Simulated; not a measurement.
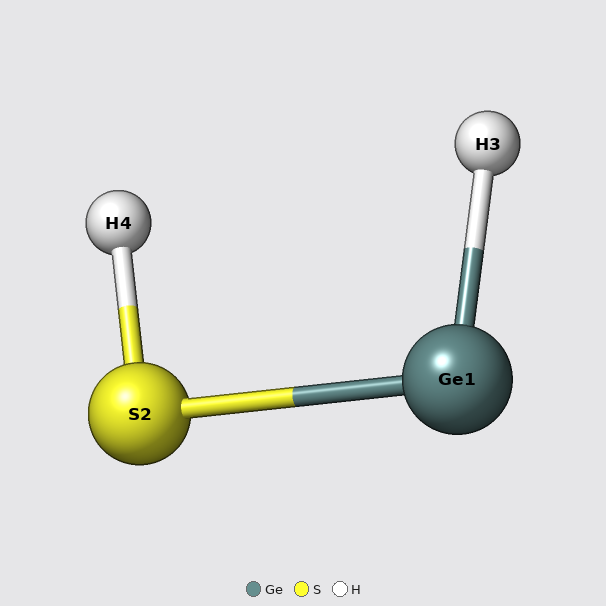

Harmonic vibrations computed with RKS PBE0-D4/def2-TZVP at a stationary point of the same level.

Minimum or transition state?

A minimum: no imaginary frequency, and the lowest mode lies at 399 cm⁻¹.

List the wavenumbers.

6 modes: 399, 514, 626, 743, 1917, 2719 cm⁻¹.

Run time: the PBE0-D4/def2-TZVP vibrational analysis behind this (4 atoms in its input) took 22 s of wall time on 2 threads of Arm Neoverse V1. The host was shared with other jobs. The program was a development build.
